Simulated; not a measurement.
# Electron bands of ZrSe₂

Two layers of ZrSe₂; a = 3.712 Å in the plane. The plot shows bands computed with LDA (a plane-wave cutoff of 420 eV and 6 × 6 × 1 k-points). Dots are the computed points. Zero is the top of the valence band.

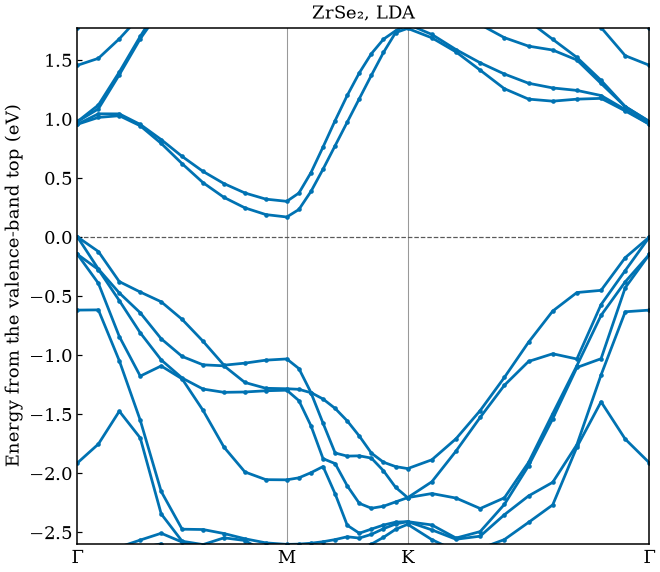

## Questions

1. Where on the path is the highest filled state?
2. Where is the bottom of the conduction band?
3. Is the gap on this path direct, and how large is it?

## Answers

1. At Γ.
2. At M.
3. Indirect, 0.17 eV; the smallest vertical gap is 0.95 eV.

Gaps from LDA tend to fall short of measured ones, often by a third or more. Spin–orbit coupling isn't included.

Cost of the run (SCF and bands, LDA, ZrSe2, 6 atoms, k-mesh 6×6×1, cutoff 420 eV): 7.8 s of wall time on 4 threads of Arm Neoverse V1, shared host.
